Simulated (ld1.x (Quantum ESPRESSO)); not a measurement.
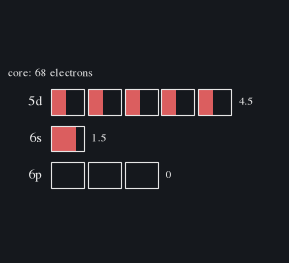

Fig. 1: The valence shells of the reference configuration: a box for each of the 2l + 1 orbitals, shaded by the share of the shell that is filled, with the electron count at the right.

## Run report: W, pseudopotential generation (part 1 of 2)

- system: tungsten (W, Z = 74), core [Xe] 4f14, reference valence 5d4.5 6s1.5 6p0, valence charge 6.
- method: TM semilocal potential, BLYP, scalar-relativistic, made with ld1.x (Quantum ESPRESSO) 7.5

### Input file
```
 &input
   title='W', zed=74., rel=1, dft='BLYP', iswitch=3,
   config='[Xe] 4f14 5d4.5 6s1.5 6p0',
   nld=3, rlderiv=6.65, eminld=-2.0, emaxld=5.0, deld=0.02
 /
 &inputp
   pseudotype=1, tm=.true., lloc=0,
   nlcc=.true., new_core_ps=.true., rcore=1.50,
   file_pseudopw='W.pp', file_wfcaegen='ae.wfc', file_wfcncgen='nc.wfc'
 /
3
6P  2  1   0.00   0.00  6.16  6.16  0.0
5D  3  2   4.50   0.00  1.60  1.60  0.0
6S  1  0   1.50   0.00  2.20  2.20  0.0
 &test
   configts(1)='5d4.5 6s1.5 6p0'
 /
```

### Input of the test run
```
 &input
   title='W', zed=74., rel=1, dft='BLYP', iswitch=2,
   config='[Xe] 4f14 5d4.5 6s1.5 6p0'
 /
 &test
   file_pseudo='W.pp', nconf=8,
   configts(1)='5d4.5 6s1.5 6p0',
   configts(2)='5d4 6s2 6p0',
   configts(3)='5d4 6s1 6p0',
   configts(4)='5d4 6s0 6p0',
   configts(5)='5d4 6s0 6p1',
   configts(6)='5d5 6s0 6p0',
   configts(7)='5d4 6s1.5 6p0',
   configts(8)='5d4 6s0 6p2'
 /
```

Run as:
```bash
ld1.x < W.in > W.out
```

### Log
```
     Program LD1 v.7.5
     --------------------------- All-electron run ----------------------------

     W
     scalar relativistic calculation

     atomic number is 74.00
     dft =BLYP   lsd =0 sic =0 latt =0  beta=0.20 tr2=1.0E-14
     Exchange-correlation= BLYP
                           (   1   3   1   3   0   0   0)
     mesh =1273 r(mesh) =  99.08072 a.u. xmin = -7.00 dx = 0.01250
     1 Ry =  13.60569312 eV, c = 137.03599908

     n l     nl                  e(Ry)          e(Ha)          e(eV)
     1 0     1S 1( 2.00)     -5108.4768     -2554.2384    -69504.3671
     2 0     2S 1( 2.00)      -881.6391      -440.8196    -11995.3117
     2 1     2P 1( 6.00)      -770.9770      -385.4885    -10489.6770
     3 0     3S 1( 2.00)      -202.9639      -101.4819     -2761.4641
     3 1     3P 1( 6.00)      -170.2013       -85.1007     -2315.7071
     4 0     4S 1( 2.00)       -41.7841       -20.8921      -568.5022
     4 1     4P 1( 6.00)       -31.0390       -15.5195      -422.3072
     3 2     3D 1(10.00)      -132.5347       -66.2673     -1803.2263
     5 0     5S 1( 2.00)        -5.7274        -2.8637       -77.9247
     5 1     5P 1( 6.00)        -3.0942        -1.5471       -42.0986
     4 2     4D 1(10.00)       -17.4279        -8.7140      -237.1187
     4 3     4F 1(14.00)        -2.3492        -1.1746       -31.9621
     5 2     5D 1( 4.50)        -0.2747        -0.1374        -3.7376
     6 0     6S 1( 1.50)        -0.3912        -0.1956        -5.3232
     6 1     6P 1( 0.00)        -0.0876        -0.0438        -1.1920

     final scf error:  4.1E-15 reached in  28 iterations

     Etot =  -32286.885573 Ry,  -16143.442786 Ha, -439285.456997 eV

     Ekin =   35583.863255 Ry,   17791.931628 Ha,  484143.123584 eV
     Encl =  -79840.492973 Ry,  -39920.246487 Ha,-1086285.246181 eV
     Eh   =   12617.077597 Ry,    6308.538798 Ha,  171664.085892 eV
     Exc  =    -647.333452 Ry,    -323.666726 Ha,   -8807.420292 eV

     normalization and overlap integrals

     s(1S/1S) =  1.000000  <r> =   0.0183  <r2> =    0.0005  r(max) =   0.0115
     s(2S/2S) =  1.000000  <r> =   0.0776  <r2> =    0.0071  r(max) =   0.0653
     s(2P/2P) =  1.000000  <r> =   0.0694  <r2> =    0.0059  r(max) =   0.0541
     s(3S/3S) =  1.000000  <r> =   0.2011  <r2> =    0.0462  r(max) =   0.1842
     s(3P/3P) =  1.000000  <r> =   0.2013  <r2> =    0.0470  r(max) =   0.1842
     s(4S/4S) =  1.000000  <r> =   0.4495  <r2> =    0.2281  r(max) =   0.4204
     s(4P/4P) =  1.000000  <r> =   0.4780  <r2> =    0.2599  r(max) =   0.4419
     s(3D/3D) =  1.000000  <r> =   0.1824  <r2> =    0.0390  r(max) =   0.1490
     s(5S/5S) =  1.000000  <r> =   1.0675  <r2> =    1.2813  r(max) =   0.9593
     s(5P/5P) =  1.000000  <r> =   1.2524  <r2> =    1.7814  r(max) =   1.0870
     s(4D/4D) =  1.000000  <r> =   0.5114  <r2> =    0.3031  r(max) =   0.4531
     s(4F/4F) =  1.000000  <r> =   0.6082  <r2> =    0.4654  r(max) =   0.4310
     s(5D/5D) =  1.000000  <r> =   2.1376  <r2> =    5.6712  r(max) =   1.5045
     s(6S/6S) =  1.000000  <r> =   3.2352  <r2> =   12.0068  r(max) =   2.6736
     s(6P/6P) =  1.000000  <r> =   5.1048  <r2> =   30.9406  r(max) =   3.8901

     ------------------------ End of All-electron run ------------------------

     --------------------- Generating NC pseudopotential ---------------------

      Generating local pot.: lloc=0, matching radius rcloc =   2.2000

      Computing core charge for nlcc:

       r > 1.50 : true rho core
      Core charge pseudized with two Bessel functions
      Integrated core pseudo-charge :  16.22

      Wfc   6P  rcut= 6.178  Using Troullier-Martins method

      Wfc   5D  rcut= 1.601  Using Troullier-Martins method

     ------------------- End of pseudopotential generation -------------------

     --------------------------- All-electron run ----------------------------

     W
     scalar relativistic calculation

     atomic number is 74.00
     dft =BLYP   lsd =0 sic =0 latt =0  beta=0.20 tr2=1.0E-14
     Exchange-correlation= BLYP
                           (   1   3   1   3   0   0   0)
     mesh =1273 r(mesh) =  99.08072 a.u. xmin = -7.00 dx = 0.01250
     1 Ry =  13.60569312 eV, c = 137.03599908

     n l     nl                  e(Ry)          e(Ha)          e(eV)
     1 0     1S 1( 2.00)     -5108.4768     -2554.2384    -69504.3671
     2 0     2S 1( 2.00)      -881.6391      -440.8196    -11995.3117
     2 1     2P 1( 6.00)      -770.9770      -385.4885    -10489.6770
     3 0     3S 1( 2.00)      -202.9639      -101.4819     -2761.4641
     3 1     3P 1( 6.00)      -170.2013       -85.1007     -2315.7071
     4 0     4S 1( 2.00)       -41.7841       -20.8921      -568.5022
     4 1     4P 1( 6.00)       -31.0390       -15.5195      -422.3072
     3 2     3D 1(10.00)      -132.5347       -66.2673     -1803.2263
     5 0     5S 1( 2.00)        -5.7274        -2.8637       -77.9247
     5 1     5P 1( 6.00)        -3.0942        -1.5471       -42.0986
     4 2     4D 1(10.00)       -17.4279        -8.7140      -237.1187
     4 3     4F 1(14.00)        -2.3492        -1.1746       -31.9621
     5 2     5D 1( 4.50)        -0.2747        -0.1374        -3.7376
     6 0     6S 1( 1.50)        -0.3912        -0.1956        -5.3232
     6 1     6P 1( 0.00)        -0.0876        -0.0438        -1.1920

     final scf error:  4.1E-15 reached in  28 iterations

     Etot =  -32286.885573 Ry,  -16143.442786 Ha, -439285.456997 eV

     Ekin =   35583.863255 Ry,   17791.931628 Ha,  484143.123584 eV
     Encl =  -79840.492973 Ry,  -39920.246487 Ha,-1086285.246181 eV
     Eh   =   12617.077597 Ry,    6308.538798 Ha,  171664.085892 eV
     Exc  =    -647.333452 Ry,    -323.666726 Ha,   -8807.420292 eV

     normalization and overlap integrals

     s(1S/1S) =  1.000000  <r> =   0.0183  <r2> =    0.0005  r(max) =   0.0115
     s(2S/2S) =  1.000000  <r> =   0.0776  <r2> =    0.0071  r(max) =   0.0653
     s(2P/2P) =  1.000000  <r> =   0.0694  <r2> =    0.0059  r(max) =   0.0541
     s(3S/3S) =  1.000000  <r> =   0.2011  <r2> =    0.0462  r(max) =   0.1842
     s(3P/3P) =  1.000000  <r> =   0.2013  <r2> =    0.0470  r(max) =   0.1842
     s(4S/4S) =  1.000000  <r> =   0.4495  <r2> =    0.2281  r(max) =   0.4204
     s(4P/4P) =  1.000000  <r> =   0.4780  <r2> =    0.2599  r(max) =   0.4419
     s(3D/3D) =  1.000000  <r> =   0.1824  <r2> =    0.0390  r(max) =   0.1490
     s(5S/5S) =  1.000000  <r> =   1.0675  <r2> =    1.2813  r(max) =   0.9593
     s(5P/5P) =  1.000000  <r> =   1.2524  <r2> =    1.7814  r(max) =   1.0870
     s(4D/4D) =  1.000000  <r> =   0.5114  <r2> =    0.3031  r(max) =   0.4531
     s(4F/4F) =  1.000000  <r> =   0.6082  <r2> =    0.4654  r(max) =   0.4310
     s(5D/5D) =  1.000000  <r> =   2.1376  <r2> =    5.6712  r(max) =   1.5045
     s(6S/6S) =  1.000000  <r> =   3.2352  <r2> =   12.0068  r(max) =   2.6736
     s(6P/6P) =  1.000000  <r> =   5.1048  <r2> =   30.9406  r(max) =   3.8901

     ------------------------ End of All-electron run ------------------------

     Computing logarithmic derivative in   6.61741
     Computing logarithmic derivative in   6.61741
     Computing the partial wave expansion
       no projector for channel:   0
     R is outside the sphere for l=    1 j= 0.00
     R is outside the sphere for l=    2 j= 0.00

     ---------------------- Testing the pseudopotential ----------------------

     W
     scalar relativistic calculation

     atomic number is 74.00   valence charge is  6.00
     dft =BLYP   lsd =0 sic =0 latt =0  beta=0.20 tr2=1.0E-14
     mesh =1273 r(mesh) =  99.08072 xmin = -7.00 dx = 0.01250

     n l     nl             e AE (Ry)        e PS (Ry)    De AE-PS (Ry)
     3 2     5D   1( 4.50)       -0.27471       -0.27470       -0.00001
     1 0     6S   1( 1.50)       -0.39125       -0.39125       -0.00000
     2 1     6P   1( 0.00)       -0.08761       -0.08761        0.00000

     eps = 7.2E-16  iter = 10

     Etot =  -32286.885573 Ry,  -16143.442786 Ha, -439285.456997 eV
     Etotps =   -43.278683 Ry,     -21.639341 Ha,    -588.836476 eV

     Ekin =      13.859751 Ry,       6.929875 Ha,     188.571515 eV
     Encl =     -23.201303 Ry,     -11.600651 Ha,    -315.669807 eV
     Ehrt =      13.665081 Ry,       6.832540 Ha,     185.922897 eV
     Ecxc =     -33.683489 Ry,     -16.841745 Ha,    -458.287216 eV
     (Ecc =     -28.276348 Ry,     -14.138174 Ha,    -384.719312 eV)
     Epseu=     -13.918722 Ry,      -6.959361 Ha,    -189.373866 eV

     ---------------------- End of pseudopotential test ----------------------
```

### Output of the test run (extracts)
```
     ---------------------- Testing the pseudopotential ----------------------

     W
     scalar relativistic calculation

     atomic number is 74.00   valence charge is  6.00
     dft =BLYP   lsd =0 sic =0 latt =0  beta=0.20 tr2=1.0E-14
     mesh =1273 r(mesh) =  99.08072 xmin = -7.00 dx = 0.01250

     n l     nl             e AE (Ry)        e PS (Ry)    De AE-PS (Ry)
     3 2     5D   1( 4.50)       -0.27471       -0.27470       -0.00001
     1 0     6S   1( 1.50)       -0.39125       -0.39125       -0.00000
     2 1     6P   1( 0.00)       -0.08761       -0.08761        0.00000

     eps = 4.2E-15  iter = 10

     Etot =  -32286.885573 Ry,  -16143.442786 Ha, -439285.456997 eV
     Etotps =   -43.278683 Ry,     -21.639341 Ha,    -588.836475 eV

     Ekin =      13.859750 Ry,       6.929875 Ha,     188.571509 eV
     Encl =     -23.201303 Ry,     -11.600651 Ha,    -315.669808 eV
     Ehrt =      13.665081 Ry,       6.832540 Ha,     185.922895 eV
     Ecxc =     -33.683489 Ry,     -16.841744 Ha,    -458.287214 eV
     (Ecc =     -28.276348 Ry,     -14.138174 Ha,    -384.719312 eV)
     Epseu=     -13.918722 Ry,      -6.959361 Ha,    -189.373857 eV

     ---------------------- End of pseudopotential test ----------------------

     ---------------------- Testing the pseudopotential ----------------------

     W
     scalar relativistic calculation

     atomic number is 74.00   valence charge is  6.00
     dft =BLYP   lsd =0 sic =0 latt =0  beta=0.20 tr2=1.0E-14
     mesh =1273 r(mesh) =  99.08072 xmin = -7.00 dx = 0.01250

     n l     nl             e AE (Ry)        e PS (Ry)    De AE-PS (Ry)
     3 2     5D   1( 4.00)       -0.31877       -0.32072        0.00194
     1 0     6S   1( 2.00)       -0.41137       -0.41043       -0.00094
     2 1     6P   1( 0.00)       -0.09511       -0.09483       -0.00028

     eps = 7.7E-15  iter = 13

     Etot =  -32286.937831 Ry,  -16143.468916 Ha, -439286.168016 eV
     Etotps =   -43.330404 Ry,     -21.665202 Ha,    -589.540185 eV
     dEtot_ae =      -0.052259 Ry
     dEtot_ps =      -0.051722 Ry,   Delta E=      -0.000537 Ry

     Ekin =      12.988197 Ry,       6.494098 Ha,     176.713419 eV
     Encl =     -23.249472 Ry,     -11.624736 Ha,    -316.325176 eV
     Ehrt =      13.438043 Ry,       6.719021 Ha,     182.833885 eV
     Ecxc =     -33.557676 Ry,     -16.778838 Ha,    -456.575437 eV
     (Ecc =     -28.276348 Ry,     -14.138174 Ha,    -384.719312 eV)
     Epseu=     -12.949497 Ry,      -6.474748 Ha,    -176.186876 eV

     ---------------------- End of pseudopotential test ----------------------

     ---------------------- Testing the pseudopotential ----------------------

     W
     scalar relativistic calculation

     atomic number is 74.00   valence charge is  6.00
     dft =BLYP   lsd =0 sic =0 latt =0  beta=0.20 tr2=1.0E-14
     mesh =1273 r(mesh) =  99.08072 xmin = -7.00 dx = 0.01250

     n l     nl             e AE (Ry)        e PS (Ry)    De AE-PS (Ry)
     3 2     5D   1( 4.00)       -0.85447       -0.85587        0.00140
     1 0     6S   1( 1.00)       -0.89476       -0.89491        0.00015
     2 1     6P   1( 0.00)       -0.50176       -0.50659        0.00483

     eps = 9.9E-15  iter = 10

     Etot =  -32286.289893 Ry,  -16143.144946 Ha, -439277.352363 eV
     Etotps =   -42.682685 Ry,     -21.341343 Ha,    -580.727517 eV
     dEtot_ae =       0.595680 Ry
     dEtot_ps =       0.595997 Ry,   Delta E=      -0.000318 Ry

     Ekin =      13.447600 Ry,       6.723800 Ha,     182.963920 eV
     Encl =     -19.663512 Ry,      -9.831756 Ha,    -267.535708 eV
     Ehrt =      10.462578 Ry,       5.231289 Ha,     142.350632 eV
     Ecxc =     -33.211889 Ry,     -16.605945 Ha,    -451.870771 eV
     (Ecc =     -28.276348 Ry,     -14.138174 Ha,    -384.719312 eV)
     Epseu=     -13.717463 Ry,      -6.858731 Ha,    -186.635589 eV

     ---------------------- End of pseudopotential test ----------------------

     ---------------------- Testing the pseudopotential ----------------------

     W
     scalar relativistic calculation

     atomic number is 74.00   valence charge is  6.00
     dft =BLYP   lsd =0 sic =0 latt =0  beta=0.20 tr2=1.0E-14
     mesh =1273 r(mesh) =  99.08072 xmin = -7.00 dx = 0.01250

     n l     nl             e AE (Ry)        e PS (Ry)    De AE-PS (Ry)
     3 2     5D   1( 4.00)       -1.45856       -1.46148        0.00291
     1 0     6S   1( 0.00)       -1.42860       -1.43144        0.00283
     2 1     6P   1( 0.00)       -0.96733       -0.98561        0.01828  !

     eps = 3.9E-15  iter =  7

     Etot =  -32285.132225 Ry,  -16142.566113 Ha, -439261.601494 eV
     Etotps =   -41.523356 Ry,     -20.761678 Ha,    -564.954036 eV
     dEtot_ae =       1.753347 Ry
     dEtot_ps =       1.755327 Ry,   Delta E=      -0.001980 Ry

     Ekin =      13.869140 Ry,       6.934570 Ha,     188.699269 eV
     Encl =     -15.672677 Ry,      -7.836338 Ha,    -213.237630 eV
     Ehrt =       7.668621 Ry,       3.834310 Ha,     104.336903 eV
     Ecxc =     -32.814389 Ry,     -16.407195 Ha,    -446.462508 eV
     (Ecc =     -28.276348 Ry,     -14.138174 Ha,    -384.719312 eV)
     Epseu=     -14.574051 Ry,      -7.287026 Ha,    -198.290071 eV

     ---------------------- End of pseudopotential test ----------------------
```

(Continued in part 2.) Outcome of the run: generated.

Timing: the calculation behind this took 1.7 s on one thread (processor not recorded).
